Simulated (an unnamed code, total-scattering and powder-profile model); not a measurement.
**What does this PDF say?**

The sample is crystalline KAl3. Simulated PDF in the usual small-box form: Gaussian pair peaks weighted by bi bj/⟨b⟩² (atomic numbers for X-rays), the baseline −4πρ₀r, resolution damping and a Fourier cut at Qmax. Settings: X-ray weights (bi = Z), Uiso K 0.0087, Al 0.0102 Å², Qmax 22 Å⁻¹, Qdamp 0.04 Å⁻¹, Qbroad 0 Å⁻¹, δ₂ 1 Å², r up to 12.0 Å.

```text
 1.00  -0.58   1.20  -0.71   1.40  -0.81   1.60  -0.92
 1.80  -1.06   2.00  -1.18   2.20  -1.27   2.40  -1.35
 2.60  -0.51   2.80   1.25   3.00   2.99   3.20   3.37
 3.40   1.10   3.60  -0.05   3.80  -1.99   4.00  -1.53
 4.20  -0.55   4.40  -1.67   4.60  -0.72   4.80  -1.25
 5.00  -1.17   5.20   2.41   5.40   3.10   5.60   1.68
 5.80  -0.29   6.00   0.81   6.20   0.15   6.40  -2.18
 6.60  -2.30   6.80  -0.11   7.00  -0.61   7.20  -0.36
 7.40   1.37   7.60  -0.37   7.80  -1.81   8.00   2.06
 8.20   4.91   8.40   1.47   8.60  -0.85   8.80  -2.54
 9.00  -3.93   9.20  -1.43   9.40   0.60   9.60   1.58
 9.80   1.45  10.00  -1.18  10.20   0.35  10.40   0.24
10.60   2.41  10.80   0.57  11.00  -2.74  11.20   0.43
11.40   0.15  11.60  -1.56  11.80  -1.38  12.00   2.48
```
(pairs of r in Å and G in Å⁻²)

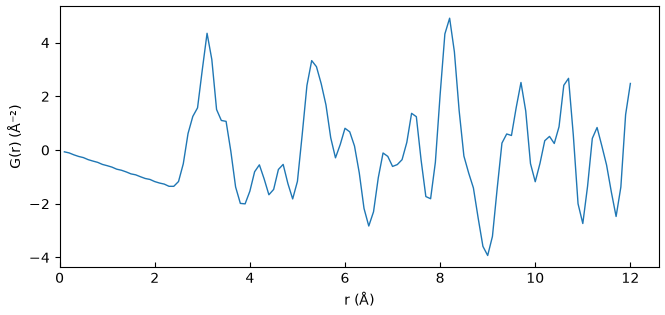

Q: Which pairs make the first peaks, at what distances and how many?

| maximum (Å) | G (Å⁻²) | heaviest pairs near it |
| --- | --- | --- |
| 3.11 | 4.4 | Al–Al 3.117 Å, 6 per Al on average; K–K 3.117 Å, 6 per K on average |
| 4.18 | -0.5 | Al–Al 4.178 to 4.244 Å, 4.7 per Al on average |

Weights bi bj/⟨b⟩² an atom pair: K–K 1.72, K–Al 1.17, Al–Al 0.80.

Further pairs under 3.3 Å, not among the heaviest above: Al–Al 2.782 Å, 4 per Al.

Below the shortest distance G follows −4πρ₀r with ρ₀ = 0.0466 Å⁻³, a slope of -0.586 Å⁻³. The cut at Qmax adds ripples of period 2π/Qmax = 0.29 Å.

The structure:

Space group P-6m2 (no. 187), a = 3.1166 Å, c = 10.2055 Å.

```
site  atom    x    y       z
  1a     K    0    0       0
  2i    Al  2/3  1/3  0.7079
  1b    Al    0    0     1/2
```

A made-up structure: cell and coordinates come from a r2SCAN relaxation of a made-up starting structure.

The run (unnamed code, cell relaxation, r2SCAN, KAl3, 4 atoms, k-mesh 9×9×3, cutoff 500 eV) took 34 s on 4 threads of Arm Neoverse N1, shared host.

[Logs are printed without paths, hosts, clocks, repeated set-up lines and the standing remarks that a program may print on its own settings, such as how far it seeks lower states.]

[A formula made up here can match a known compound.]
